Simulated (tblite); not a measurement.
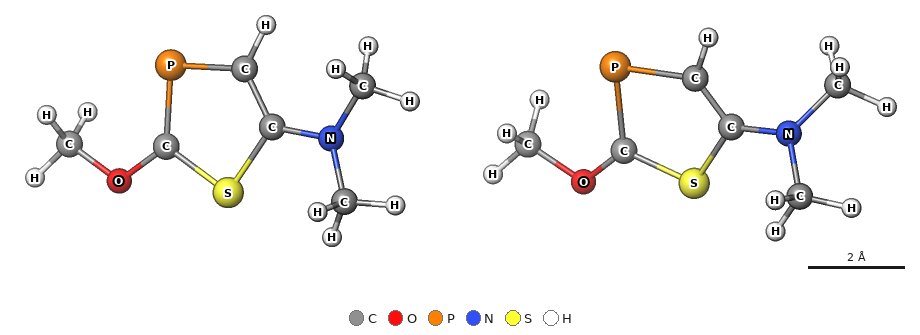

Two geometries of C6H10NOPS, drawn at one scale. One is the start of a relaxation, the other its converged end. The picture is a ball-and-stick view, seen at a tilt.

These are results of GFN2-xTB geometry optimisation, gas phase in tblite, not measurements. 

### Which one is relaxed?

The left one is the relaxed one. The atom that moves furthest after the best rigid fit is an H atom (0.92 Å). Largest moves by element: H 0.92 Å, O 0.58 Å, C 0.49 Å, S 0.48 Å, P 0.48 Å, N 0.27 Å. Among the contacts that change: C–P 1.953 → 1.712 Å, C–P 1.911 → 1.764 Å, C–C 1.269 → 1.361 Å, C–S 1.809 → 1.753 Å. Bond angles that change, for instance: C–S–C 107.8° → 94.7°, P–C–S 107.6° → 118.1°, N–C–S 128.1° → 118.1°. After 138 geometry steps the energy has fallen by 43.0 kcal/mol.

Timing: the GFN2-xTB geometry optimisation behind this (20 atoms in its input) took 1.2 s (wall time) on one thread of Arm Neoverse V2, with a peak memory of 0.18 GiB. The host was shared, so the time is rough.
